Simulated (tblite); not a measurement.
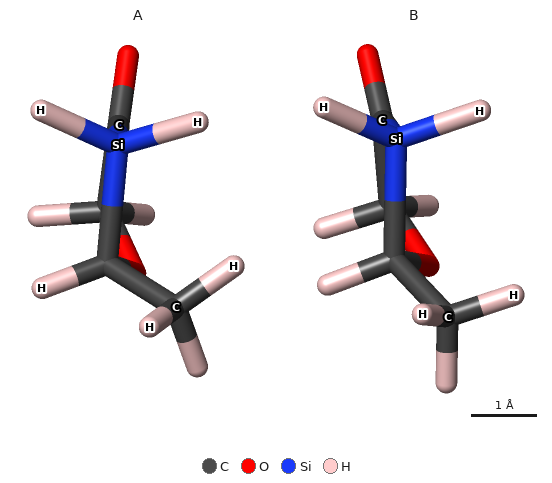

Two geometries of C₄H₈O₂Si, drawn at one scale. One is the start of a relaxation, the other its converged end. A stick model, seen from a free direction.

These are results of GFN2-xTB geometry optimisation, gas phase (tblite 0.8.0), not measurements. 

> Which one is relaxed?

Structure B is the relaxed one. The atom that moves furthest after the best rigid fit is an O atom (0.57 Å). By element the largest moves are O 0.57 Å, H 0.53 Å, C 0.20 Å, Si 0.11 Å. Among the contacts that change: C–O 1.364 → 1.435 Å, C–Si 1.868 → 1.928 Å, C–O 1.359 → 1.398 Å, C–H 1.119 → 1.088 Å. Among the angles between lasting bonds that change: C–C–Si 105.7° → 117.1°, O–C–H 116.4° → 108.2°, H–C–H 114.6° → 109.1°. Among other motions, torsion angles change about C–C by about 25°. The energy falls by 49.0 kJ/mol in 91 geometry steps. Cost: 0.46 s on 1 thread of Arm Neoverse V2, on a shared host.
